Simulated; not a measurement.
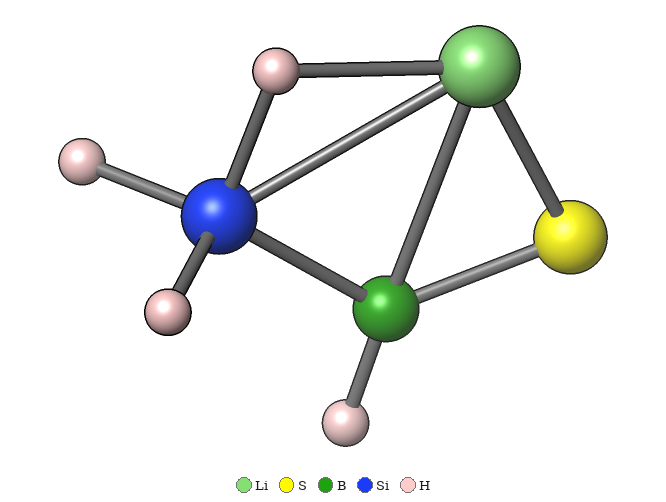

The computed structure is the end point of a PBE0-D4/def2-TZVP optimisation. No frequency run is at hand to confirm it as a minimum. Level of theory: RKS PBE0-D4/def2-TZVPP.

Computed properties:

The species is BH4LiSSi.
- HOMO energy (Kohn–Sham orbital): −6.19 eV
- LUMO energy (Kohn–Sham orbital): −1.26 eV
- HOMO–LUMO gap: 4.93 eV
- dispersion correction: −14.8 kJ/mol

Time and hardware: the PBE0-D4/def2-TZVPP run behind this (8 atoms in its input) needed 3.6 s of wall time on 2 threads of Arm Neoverse V1. The host was shared, so the time is rough. The program was a development build.
